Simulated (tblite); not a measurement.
Geometry relaxation, with input and output: C3H9N3OSi2 (part 1 of 4)

System: C3H9N3OSi2.
Method: GFN2-xTB geometry optimisation, gas phase (tblite 0.8.0).

It belongs to a series of runs on one base structure; here: H on Si replaced by NHCHO.

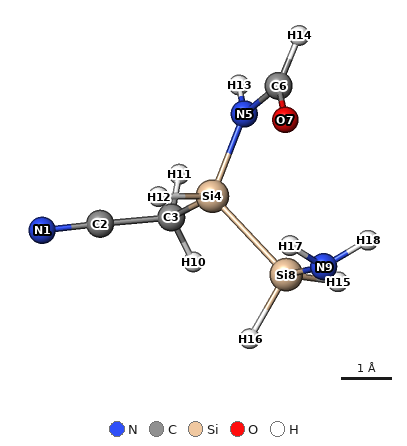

Fig. 1: The input geometry (ball-and-stick view, seen at a tilt; atoms are numbered from 1 in the order of the input).

The input
```
{"job": {"kind": "relax", "xc": "GFN2-xTB", "basis": "xTB"}, "charge": 0, "multiplicity": 1}
N     -2.310100    -3.117000     1.564200
C     -1.909200    -2.460300     0.671800
C     -1.386600    -1.671200    -0.415900
Si    -0.355400    -0.264600     0.242000
N     -1.197600     1.250300    -0.112700
C     -0.604700     2.484400     0.289100
O      0.514100     2.483900     0.907600
Si     1.678700    -0.449000    -0.589100
N      2.845100     0.717100     0.088100
H     -0.845700    -2.288000    -1.156300
H     -2.267200    -1.220800    -0.937800
H     -0.316400    -0.444500     1.714400
H     -2.130600     1.267500    -0.626800
H     -1.102100     3.429000     0.067800
H      1.694300    -0.424400    -2.080300
H      2.182800    -1.781600    -0.198500
H      2.613000     0.942400     1.086100
H      2.889100     1.553100    -0.525200
```

The first line tells a small driver script what to run in tblite; the rest is the geometry in Å.

Run on 1 CPU thread, shared host.

Launch command:
```bash
OMP_NUM_THREADS=1 python <driver script> task.json out
```

Log
```
step      E/eV     max force
  0    -741.85532    4.750
  1    -741.95839   12.720
  2    -742.30880    5.060
  3    -742.40292    4.219
  4    -742.58634    1.248
  5    -742.62451    0.732
  6    -742.65265    0.841
  7    -742.70170    0.399
  8    -742.71404    0.318
  9    -742.73474    0.278
 10    -742.74552    0.336
 11    -742.75479    0.228
 12    -742.76055    0.164
 13    -742.76628    0.200
 14    -742.77313    0.265
 15    -742.78068    0.233
 16    -742.78660    0.184
 17    -742.79040    0.136
 18    -742.79329    0.128
 19    -742.79632    0.140
 20    -742.79952    0.138
 21    -742.80240    0.134
 22    -742.80479    0.138
 23    -742.80711    0.157
 24    -742.80955    0.135
 25    -742.81162    0.096
 26    -742.81306    0.101
 27    -742.81412    0.123
 28    -742.81511    0.115
 29    -742.81604    0.068
 30    -742.81677    0.054
 31    -742.81736    0.085
 32    -742.81802    0.120
 33    -742.81887    0.124
 34    -742.81980    0.086
 35    -742.82058    0.065
 36    -742.82113    0.056
 37    -742.82158    0.078
 38    -742.82205    0.082
 39    -742.82258    0.064
 40    -742.82311    0.057
 41    -742.82366    0.064
 42    -742.82435    0.101
 43    -742.82531    0.138
 44    -742.82672    0.154
 45    -742.82846    0.127
 46    -742.83001    0.092
 47    -742.83102    0.086
 48    -742.83116    0.229
 49    -742.83241    0.140
 50    -742.83317    0.080
 51    -742.83469    0.068
 52    -742.83554    0.092
 53    -742.83661    0.112
 54    -742.83774    0.101
 55    -742.83885    0.115
 56    -742.84039    0.143
 57    -742.84181    0.114
 58    -742.84320    0.088
 59    -742.84402    0.090
 60    -742.84526    0.098
 61    -742.84604    0.154
 62    -742.84696    0.074
 63    -742.84765    0.075
 64    -742.84862    0.073
 65    -742.84935    0.086
 66    -742.85014    0.086
 67    -742.85063    0.071
 68    -742.85106    0.040
 69    -742.85132    0.050
 70    -742.85155    0.048
 71    -742.85178    0.049
 72    -742.85204    0.052
 73    -742.85236    0.056
 74    -742.85286    0.073
 75    -742.85358    0.087
 76    -742.85439    0.096
 77    -742.85448    0.161
 78    -742.85517    0.085
 79    -742.85556    0.049
 80    -742.85608    0.052
 81    -742.85691    0.100
 82    -742.85780    0.091
 83    -742.85898    0.082
 84    -742.85953    0.105
 85    -742.85991    0.083
 86    -742.86022    0.055
 87    -742.86067    0.048
 88    -742.86138    0.094
 89    -742.86194    0.075
 90    -742.86245    0.078
 91    -742.86312    0.079
 92    -742.86388    0.057
 93    -742.86452    0.074
 94    -742.86489    0.070
 95    -742.86547    0.079
 96    -742.86697    0.099
 97    -742.86905    0.137
 98    -742.87155    0.110
 99    -742.87288    0.183
100    -742.87259    0.169
101    -742.87374    0.100
102    -742.87396    0.123
103    -742.87432    0.076
104    -742.87556    0.056
105    -742.87619    0.091
106    -742.87716    0.078
107    -742.87903    0.077
108    -742.88077    0.098
109    -742.88033    0.434
110    -742.88215    0.184
111    -742.88345    0.092
112    -742.88446    0.070
113    -742.88758    0.190
114    -742.89165    0.232
115    -742.89644    0.428
116    -742.90069    0.319
117    -742.90711    0.166
118    -742.90973    0.473
119    -742.91195    0.288
120    -742.91500    0.365
121    -742.91801    0.213
122    -742.92139    0.272
123    -742.92881    0.322
124    -742.93372    0.270
125    -742.93876    0.186
126    -742.94023    0.358
127    -742.94224    0.222
128    -742.94432    0.068
129    -742.94504    0.075
130    -742.94617    0.074
131    -742.94675    0.087
132    -742.94753    0.088
133    -742.94820    0.078
134    -742.94901    0.073
135    -742.94978    0.057
136    -742.95047    0.058
137    -742.95095    0.044
138    -742.95129    0.041
139    -742.95163    0.041
140    -742.95202    0.049
141    -742.95252    0.053
142    -742.95313    0.066
143    -742.95381    0.064
144    -742.95447    0.063
145    -742.95500    0.051
146    -742.95536    0.056
147    -742.95563    0.056
148    -742.95589    0.044
149    -742.95614    0.040
150    -742.95639    0.031
151    -742.95664    0.060
152    -742.95687    0.059
153    -742.95705    0.055
154    -742.95717    0.029
155    -742.95726    0.026
156    -742.95735    0.028
157    -742.95743    0.028
158    -742.95750    0.020
159    -742.95754    0.024
160    -742.95757    0.022
161    -742.95759    0.018
162    -742.95762    0.016
163    -742.95765    0.014
164    -742.95768    0.015
165    -742.95770    0.016
166    -742.95772    0.018
167    -742.95775    0.019
168    -742.95780    0.019
169    -742.95786    0.021
170    -742.95792    0.018
171    -742.95797    0.016
172    -742.95801    0.014
173    -742.95804    0.013
174    -742.95806    0.014
175    -742.95809    0.017
176    -742.95812    0.015
177    -742.95815    0.016
178    -742.95818    0.014
179    -742.95821    0.019
180    -742.95827    0.028
181    -742.95835    0.027
182    -742.95842    0.025
183    -742.95847    0.019
184    -742.95850    0.012
185    -742.95852    0.008
```

Trajectory as extended XYZ (Å, eV, eV/Å), 45 of the 186 frames kept, from step=0 to step=185
```
18
Properties=species:S:1:pos:R:3:forces:R:3 step=0 energy=-741.85532
N    -2.3101   -3.1170    1.5642    1.3250   2.2860  -2.9920
C    -1.9092   -2.4603    0.6718   -0.9650  -2.1330   2.2610
C    -1.3866   -1.6712   -0.4159   -1.6450  -0.5690  -0.5650
Si   -0.3554   -0.2646    0.2420   -0.4420   1.0610   1.5410
N    -1.1976    1.2503   -0.1127   -0.3530   2.4490  -0.0110
C    -0.6047    2.4844    0.2891    2.8690  -2.6050   1.4670
O     0.5141    2.4839    0.9076   -4.1340  -0.2550  -2.3250
Si    1.6787   -0.4490   -0.5891    2.6220   0.4490  -0.3490
N     2.8451    0.7171    0.0881   -1.2170  -0.3300  -0.3520
H    -0.8457   -2.2880   -1.1563   -0.2990   0.1410   0.5360
H    -2.2672   -1.2208   -0.9378    0.4290  -0.5000   0.2040
H    -0.3164   -0.4445    1.7144   -0.2420   0.2020  -0.1250
H    -2.1306    1.2675   -0.6268    1.6650   0.2960   0.9850
H    -1.1021    3.4290    0.0678   -0.2350  -0.2960  -0.1420
H     1.6943   -0.4244   -2.0803    0.1210   0.1180   0.2890
H     2.1828   -1.7816   -0.1985    0.0510   0.0920  -0.0580
H     2.6130    0.9424    1.0861    0.4060   0.1620  -1.5060
H     2.8891    1.5531   -0.5252    0.0430  -0.5670   1.1450
18
Properties=species:S:1:pos:R:3:forces:R:3 step=4 energy=-742.58634
N    -2.2998   -3.0976    1.5429    0.1140   0.1540  -0.1800
C    -1.9083   -2.4757    0.6629   -0.0470  -0.1300  -0.1640
C    -1.4246   -1.6790   -0.4217   -0.1510   0.2290   0.1220
Si   -0.3614   -0.2328    0.2757    0.2080   0.0420   0.1250
N    -1.1968    1.2918   -0.1059    0.1730   0.0780   0.1980
C    -0.6047    2.4441    0.2884    0.7860  -0.2290   0.4450
O     0.4673    2.4632    0.8793   -1.0290  -0.3610  -0.6070
Si    1.7385   -0.4463   -0.6004    0.0070  -0.1790  -0.0700
N     2.8164    0.7086    0.0736    0.0290  -0.1200  -0.1890
H    -0.8576   -2.2837   -1.1349   -0.1150   0.0370   0.2460
H    -2.2693   -1.2366   -0.9399   -0.2720  -0.1770  -0.1490
H    -0.3297   -0.4344    1.7214   -0.2630   0.2070   0.2300
H    -2.0828    1.2891   -0.5967    0.1530   0.3630   0.1530
H    -1.1092    3.4001    0.0622   -0.2420  -0.2980  -0.1540
H     1.7027   -0.4178   -2.0715    0.1900   0.1270   0.0090
H     2.1890   -1.7807   -0.2003    0.1830  -0.0790  -0.0070
H     2.6270    0.9512    1.0401    0.1230   0.1410  -0.2540
H     2.8944    1.5427   -0.4870    0.1550   0.1940   0.2470
18
Properties=species:S:1:pos:R:3:forces:R:3 step=8 energy=-742.71404
N    -2.2886   -3.0897    1.5296    0.0100  -0.1140  -0.0290
C    -1.9154   -2.4807    0.6352   -0.1020   0.1860   0.1600
C    -1.4488   -1.6426   -0.4174   -0.1110  -0.0510  -0.0660
Si   -0.3416   -0.2305    0.3020   -0.1520  -0.1710   0.0950
N    -1.1907    1.2764   -0.0874   -0.0690  -0.0240  -0.0080
C    -0.6062    2.4207    0.2904    0.1420  -0.2270   0.0670
O     0.4558    2.4159    0.8665    0.1090   0.1250   0.0550
Si    1.7470   -0.4710   -0.6096    0.1230   0.1020   0.0640
N     2.8251    0.7002    0.0433    0.0910   0.1280  -0.0020
H    -0.8743   -2.2724   -1.0962    0.0600   0.0890  -0.0550
H    -2.3124   -1.2637   -0.9625   -0.0430   0.0230  -0.0170
H    -0.3763   -0.3958    1.7590   -0.1690   0.1670   0.0740
H    -2.0637    1.3450   -0.5737   -0.2900  -0.0580  -0.1170
H    -1.1482    3.3490    0.0376    0.0150  -0.0710   0.0100
H     1.7366   -0.3958   -2.0745    0.1150   0.0540  -0.0540
H     2.2231   -1.7964   -0.2022    0.1380  -0.0390  -0.0350
H     2.6479    0.9671    1.0025    0.0510  -0.1350   0.0400
H     2.9218    1.5707   -0.4542    0.0850   0.0150  -0.1830
18
Properties=species:S:1:pos:R:3:forces:R:3 step=13 energy=-742.76628
N    -2.2840   -3.1111    1.5223   -0.0590  -0.0270   0.0920
C    -1.9447   -2.4547    0.6490    0.0090  -0.1000  -0.1370
C    -1.4835   -1.6362   -0.4211    0.0220   0.0650   0.0300
Si   -0.3590   -0.2522    0.3234    0.0920   0.0060   0.0150
N    -1.2082    1.2531   -0.0846   -0.0200  -0.0790  -0.0400
C    -0.5999    2.3828    0.2941   -0.0800   0.0170  -0.0430
O     0.4630    2.4026    0.8647    0.1200  -0.1500   0.0460
Si    1.7690   -0.4649   -0.6010   -0.1120   0.0150   0.0420
N     2.8483    0.7192    0.0252    0.0050  -0.0380  -0.0180
H    -0.8770   -2.2486   -1.0905   -0.1050  -0.0250   0.0200
H    -2.3436   -1.2657   -0.9792    0.0280   0.0380   0.0300
H    -0.4476   -0.3343    1.7935   -0.0930   0.0490  -0.0890
H    -2.0885    1.3489   -0.5686    0.0270  -0.1100   0.0410
H    -1.1470    3.2999    0.0371   -0.0600   0.1900  -0.0170
H     1.7827   -0.3709   -2.0717    0.0270   0.0320   0.0610
H     2.2743   -1.7960   -0.2172    0.0530   0.0910  -0.0290
H     2.6808    0.9495    0.9949    0.1320   0.0730  -0.0200
H     2.9563    1.5849   -0.4818    0.0120  -0.0470   0.0160
18
Properties=species:S:1:pos:R:3:forces:R:3 step=17 energy=-742.79040
N    -2.2935   -3.1232    1.5259   -0.0360   0.0230  -0.0800
C    -1.9673   -2.4722    0.6419    0.0350   0.0120   0.0170
C    -1.5005   -1.6316   -0.4117    0.0170  -0.0400  -0.0050
Si   -0.3579   -0.2582    0.3335   -0.0800  -0.0010   0.0280
N    -1.2130    1.2373   -0.0904   -0.0260   0.0760  -0.0720
C    -0.6073    2.3675    0.2887    0.0670  -0.0010   0.0140
O     0.4618    2.3566    0.8555   -0.0210  -0.0210  -0.0180
Si    1.7626   -0.4515   -0.5847    0.0700  -0.0050  -0.0130
N     2.8626    0.7212    0.0150    0.0660  -0.0030   0.0210
H    -0.9051   -2.2419   -1.0908   -0.0280  -0.0570  -0.0160
H    -2.3505   -1.2473   -0.9768   -0.0040   0.0400   0.0970
H    -0.5174   -0.2849    1.7925   -0.0020  -0.0480   0.0490
H    -2.1006    1.3078   -0.5565   -0.1040  -0.0050  -0.0590
H    -1.1383    3.3056    0.0454    0.0070  -0.0660   0.0140
H     1.8151   -0.3470   -2.0483   -0.0690   0.0470  -0.0650
H     2.3191   -1.7643   -0.2359    0.0040  -0.0550   0.0590
H     2.7420    0.9557    0.9892    0.1050   0.0870  -0.0020
H     2.9796    1.5766   -0.5043    0.0010   0.0170   0.0310
18
Properties=species:S:1:pos:R:3:forces:R:3 step=21 energy=-742.80240
N    -2.3110   -3.1290    1.5153   -0.0460  -0.0540   0.0210
C    -1.9694   -2.4775    0.6387   -0.0140   0.0260   0.0240
C    -1.5020   -1.6350   -0.4092    0.0220   0.0240   0.0020
Si   -0.3684   -0.2572    0.3418    0.1080   0.0300  -0.0330
N    -1.2228    1.2380   -0.1120    0.0050  -0.1090  -0.0040
C    -0.6064    2.3576    0.2831   -0.0950  -0.0630  -0.0590
O     0.4624    2.3268    0.8497   -0.0390  -0.0240  -0.0310
Si    1.7723   -0.4458   -0.5775    0.0080   0.0250   0.0420
N     2.8866    0.7223    0.0146    0.0290   0.0360  -0.0120
H    -0.9262   -2.2534   -1.0969    0.0040   0.0150  -0.0470
H    -2.3554   -1.2286   -0.9512   -0.0260  -0.0060   0.0210
H    -0.5518   -0.2746    1.8019    0.0090  -0.0410  -0.0210
H    -2.1245    1.2906   -0.5620    0.0780   0.1070   0.0180
H    -1.1331    3.2990    0.0526    0.0210   0.0070   0.0090
H     1.8113   -0.3236   -2.0485   -0.0610   0.0180   0.0810
H     2.3395   -1.7597   -0.2300   -0.0470   0.0270   0.0220
H     2.7992    0.9795    0.9867    0.0350  -0.0420   0.0100
H     2.9909    1.5768   -0.5088    0.0090   0.0230  -0.0410
18
Properties=species:S:1:pos:R:3:forces:R:3 step=25 energy=-742.81162
N    -2.3345   -3.1411    1.5047    0.0050   0.0270  -0.0320
C    -1.9735   -2.4782    0.6435    0.0060  -0.0320  -0.0120
C    -1.4992   -1.6347   -0.4042   -0.0250  -0.0030   0.0360
Si   -0.3562   -0.2567    0.3437   -0.0560  -0.0720   0.0120
N    -1.2295    1.2217   -0.1311   -0.0130   0.0610   0.0130
C    -0.6179    2.3375    0.2699    0.0830   0.0190   0.0450
O     0.4522    2.2955    0.8363    0.0420  -0.0230   0.0140
Si    1.7849   -0.4333   -0.5608    0.0070   0.0340   0.0350
N     2.9135    0.7317    0.0110    0.0120   0.0180  -0.0270
H    -0.9450   -2.2563   -1.1105   -0.0250   0.0740   0.0380
H    -2.3627   -1.2152   -0.9234    0.0290  -0.0190   0.0020
H    -0.5752   -0.2773    1.8016    0.0420  -0.0140  -0.0570
H    -2.1328    1.2987   -0.5676   -0.0380  -0.0330  -0.0600
H    -1.1269    3.2920    0.0586   -0.0590  -0.0420  -0.0470
H     1.7919   -0.2997   -2.0296   -0.0230   0.0040   0.0440
H     2.3441   -1.7502   -0.2185   -0.0220   0.0170   0.0210
H     2.8559    0.9888    0.9858    0.0240  -0.0440  -0.0230
H     3.0022    1.5831   -0.5210    0.0120   0.0290   0.0000
18
Properties=species:S:1:pos:R:3:forces:R:3 step=29 energy=-742.81604
N    -2.3468   -3.1469    1.4983   -0.0040  -0.0350   0.0340
C    -1.9757   -2.4837    0.6426   -0.0200  -0.0140  -0.0060
C    -1.5034   -1.6333   -0.3971   -0.0220   0.0020  -0.0270
Si   -0.3600   -0.2617    0.3430   -0.0030   0.0670  -0.0130
N    -1.2351    1.2187   -0.1366    0.0020  -0.0380   0.0200
C    -0.6149    2.3283    0.2680   -0.0370  -0.0120  -0.0230
O     0.4556    2.2769    0.8328   -0.0070   0.0260   0.0020
Si    1.7892   -0.4222   -0.5461   -0.0460  -0.0010  -0.0030
N     2.9304    0.7399    0.0030    0.0000  -0.0100  -0.0140
H    -0.9558   -2.2449   -1.1123    0.0400  -0.0080  -0.0170
H    -2.3655   -1.2110   -0.9113   -0.0530   0.0170  -0.0220
H    -0.5794   -0.2811    1.7954    0.0230  -0.0070   0.0380
H    -2.1377    1.2980   -0.5796    0.0560  -0.0230  -0.0050
H    -1.1319    3.2787    0.0534    0.0380   0.0020   0.0030
H     1.7780   -0.2865   -2.0120   -0.0060  -0.0010  -0.0150
H     2.3428   -1.7417   -0.2077   -0.0020   0.0160   0.0290
H     2.8906    0.9848    0.9812    0.0440  -0.0010  -0.0090
H     3.0108    1.5940   -0.5268   -0.0030   0.0200   0.0270
18
Properties=species:S:1:pos:R:3:forces:R:3 step=34 energy=-742.81980
N    -2.3537   -3.1589    1.4958    0.0300   0.0240  -0.0590
C    -1.9861   -2.4933    0.6393    0.0000   0.0110  -0.0110
C    -1.5168   -1.6330   -0.3976    0.0080   0.0010   0.0230
Si   -0.3655   -0.2618    0.3472   -0.0310  -0.0750   0.0270
N    -1.2390    1.2106   -0.1334    0.0080   0.0360   0.0020
C    -0.6163    2.3207    0.2633    0.0260   0.0320   0.0150
O     0.4535    2.2709    0.8303   -0.0240   0.0000   0.0050
Si    1.7812   -0.4100   -0.5364    0.0490   0.0020  -0.0290
N     2.9419    0.7443   -0.0093   -0.0090   0.0170   0.0130
H    -0.9552   -2.2329   -1.1154   -0.0610   0.0080   0.0210
H    -2.3830   -1.2069   -0.9081    0.0410  -0.0420   0.0090
H    -0.5705   -0.2875    1.8014   -0.0020   0.0000   0.0330
H    -2.1287    1.2869   -0.5982   -0.0200  -0.0040  -0.0140
H    -1.1255    3.2728    0.0458   -0.0070   0.0210  -0.0270
H     1.7627   -0.2770   -2.0028    0.0010  -0.0090  -0.0120
H     2.3382   -1.7253   -0.1851   -0.0060   0.0210   0.0120
H     2.9394    0.9764    0.9728    0.0300  -0.0410   0.0130
H     3.0148    1.6101   -0.5212   -0.0330  -0.0040  -0.0210
```

The GFN2-xTB geometry optimisation behind this (18 atoms in its input) took 4.4 s of wall time on one thread of Intel Xeon at 2.5 GHz, with a peak memory of 0.18 GiB. The machine was shared, so the time is rough.
